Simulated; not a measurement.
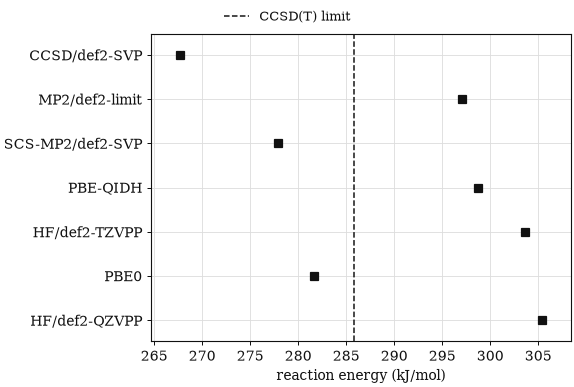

Electronic reaction energy of SiN₂H₅F (N[SiH](N)F) → HF (F) + SiN₂H₄ (N[Si]N) [singlet] (SMILES in brackets) at several levels (functionals in def2-TZVPP unless a basis is named), isolated molecules at PBE0-D4 triple-zeta geometries, minima by their frequencies, no zero-point or thermal terms. The line is frozen-core CCSD(T) at the basis limit (MP2 extrapolated from triple and quadruple zeta, plus CCSD(T) less MP2 in a smaller set). PBE-QIDH holds a correlation term that converges slowly with the basis, so part of the distance to the limit is basis error. No dispersion term is added to PBE-QIDH. The distance of CCSD/def2-SVP and SCS-MP2/def2-SVP to the limit includes basis error.

Q: What range do the values span, the line included?

A: From 267.7 kJ/mol (CCSD/def2-SVP) to 305.4 kJ/mol (HF/def2-QZVPP).

Q: What do zero-point energy and temperature add?

A: Zero-point change −7.5 kJ/mol; at 298.15 K and 1 bar the CCSD(T) limit plus thermal terms gives an enthalpy of reaction of 283.5 and a free energy of 242.8 kJ/mol (harmonic PBE0-D4 modes, ideal gas).
